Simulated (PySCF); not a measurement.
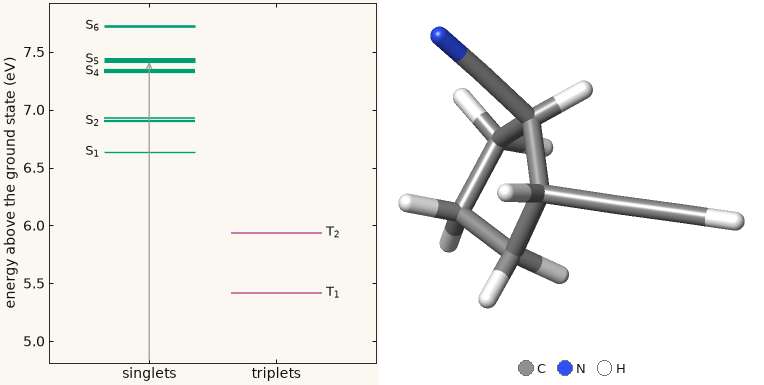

State diagram of C₈H₉N, SMILES C#C[C@@H]1CCC[C@H]1C#N. Vertical TDDFT excitations, PBE0/def2-SVPD with PySCF, at a GFN2-xTB geometry (no frequency check), gas phase. Triplets in the Tamm-Dancoff approximation; only the lowest 6 singlets and 2 triplets were computed. Thicker singlet lines are brighter; the arrow marks the brightest. S0, at zero, lies below the range drawn.

> What character does the calculation give T1?

Mixed, the largest part being HOMO−1 → LUMO+1 (18 %).

> What are the energy, strength and character of the state that the arrow marks?

S5 at 7.43 eV (167 nm), f = 0.024, mainly HOMO−1 → LUMO (58 %).

> How many of the triplet levels drawn lie below S1?

2 of 2 (T1 5.41 eV, T2 5.93 eV; S1 6.63 eV).

Known limits of this run: the tight-binding geometry is rougher than a DFT one and adds to the error; one conformer of a flexible molecule; core orbitals are frozen in the response.

Timing: the TDDFT PBE0/def2-SVPD run behind this (18 atoms in its input) took 1.7 min (wall time) on one thread of Arm Neoverse N1, with a peak memory of 1 GiB. The host was shared with other jobs, which can slow a run.
